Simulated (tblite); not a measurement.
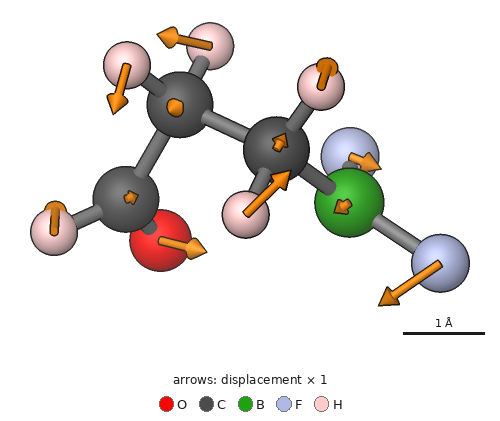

This is a relaxation of C₃H₅BF₂O. The starting structure is drawn; orange arrows show the displacements, at their true length. The two geometries are superimposed by the best rigid fit.

Style: ball-and-stick. Shown from a free direction.

Method: GFN2-xTB geometry optimisation, gas phase (tblite 0.8.0). 

> What did the optimiser do to the structure, and how much energy did it gain?

Over 105 geometry steps the energy falls by 1.444 eV. The largest move after the best rigid fit is that of an F atom, 0.97 Å. Largest moves by element: F 0.97 Å, H 0.93 Å, O 0.76 Å, C 0.32 Å, B 0.27 Å. Some distances before and after: B–O 2.714 → 1.776 Å, B–C 2.797 → 2.437 Å, B–F 1.453 → 1.350 Å, B–C 1.588 → 1.631 Å. Bond angles that change, for instance: F–B–F 119.9° → 113.1°, C–C–H 108.6° → 114.5°, C–C–H 112.2° → 107.1°. Groups turn about C–C by about 70°, B–C by about 55°, C–C by about 45°.

The GFN2-xTB geometry optimisation behind this (12 atoms in its input) needed 0.5 s of wall time on one thread of Arm Neoverse V1, with a peak memory of 0.18 GiB. The host was shared, so the time is rough.
